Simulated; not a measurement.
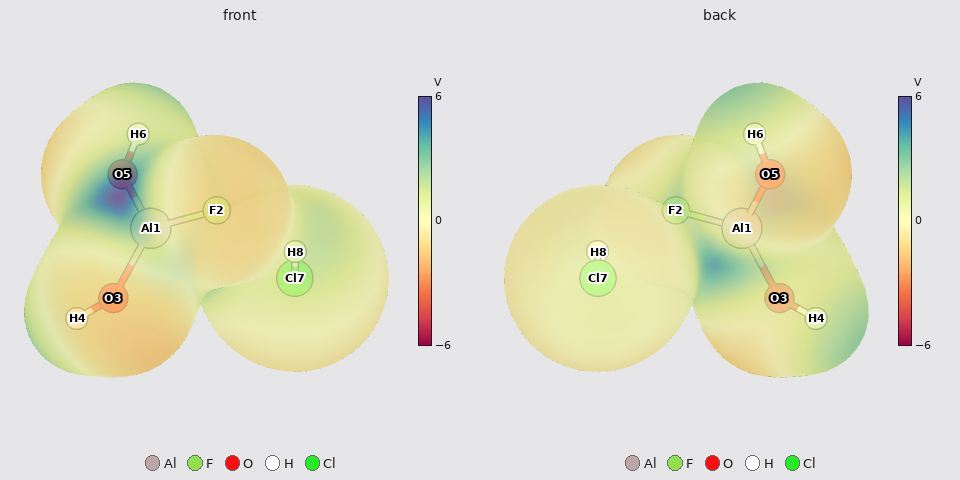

Figure. AlFH2O2···HCl. The electrostatic potential painted on the density surface at 0.002 e/bohr³, seen from the front and from behind; red is negative and blue positive.

Not at a stationary point (largest force 1.4 eV/Å).

Theory: RHF/def2-SVP.

The calculation's input:

```
crystal:
  periodic: [false, false, false]
  atoms:
    - { symbol: Al, position_ang: [0.0, 0.0, 0.0] }
    - { symbol: F, position_ang: [0.0, 0.0, 2.04] }
    - { symbol: O, position_ang: [1.5415, 0.0, -0.89] }
    - { symbol: H, position_ang: [1.8414, -0.9519, -1.0449] }
    - { symbol: O, position_ang: [-1.5415, 0.0, -0.89] }
    - { symbol: H, position_ang: [-2.0512, -0.8467, -0.6815] }
    - { symbol: Cl, position_ang: [0.1134, 2.3983, 0.7978] }
    - { symbol: H, position_ang: [0.0568, 1.202, 1.9224] }
basis:
  gaussian: { orbitals: def2-SVP }
hamiltonian:
  xc: hf
relax:
  f_tol: 0.15
  max_steps: 25
  restrain:
    - { distance: [0, 6], at: 3.43, k: 30.0 }
    - { distance: [7, 1], at: 2.12, k: 30.0 }
    - { distance: [0, 1], at: 1.69, k: 30.0 }
    - { distance: [7, 6], at: 1.37, k: 30.0 }
output:
  orbitals: {}
```

Run with:

```sh
dft run input.yaml --threads 1 --pin off --max-ram 2048MiB --backend cpu --events-out ev --progress --plain --runs-dir out
```

The fields are those of the run's last geometry, not of the input's.

Q: Where is the surface potential most negative and most positive?

A: The most negative region (about −1.6 V) lies over O3, the most positive (about +5.1 V) over Al1. Cl7 shows a σ-hole: about +0.4 V at the tip opposite its bond, against about −0.1 V on its flanks. O3 is a likely acceptor of a hydrogen bond.

The run behind this (8 atoms in its input) needed 25 s of wall time on one thread of Arm Neoverse V1, with a peak memory of 0.17 GiB. The host was shared, and the program was a development build.
